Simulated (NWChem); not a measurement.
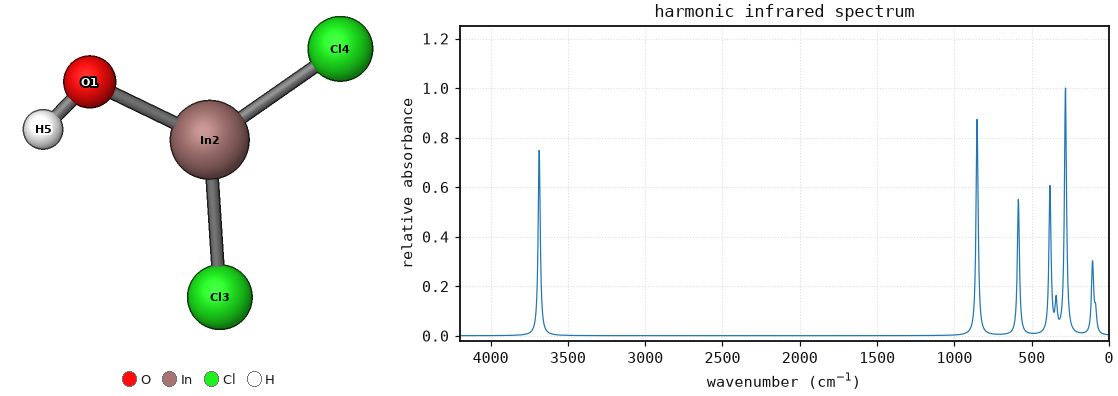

Infrared spectrum of InHOCl₂, SMILES [OH][In]([Cl])[Cl], singlet. Unscaled harmonic wavenumbers and double-harmonic intensities, PBE/def2-SVP with NWChem, at a geometry relaxed at this level, isolated molecule. Lorentzian lines of 16 cm⁻¹ full width. Close modes add up in the curve.

**Which lines are the most intense?**

281.5 cm⁻¹ (88.5 km/mol), 853.1 cm⁻¹ (77.7 km/mol) and 3685.5 cm⁻¹ (66.7 km/mol).

**List the modes.**

```tsv
cm⁻¹	km/mol
86.7	7.5
104.6	12.4
107.7	14.2
281.5	88.5
341.7	10.7
381.6	52.6
586.0	48.5
853.1	77.7
3685.5	66.7
```

Note: core potentials past krypton; double-zeta basis.

Time and hardware: the NWChem run behind this (5 atoms in its input) took 2.9 min of wall time on one thread of Intel Xeon 6975P-C (Granite Rapids). The command was `nwchem a.nw > a.out`. The host was shared with other jobs.
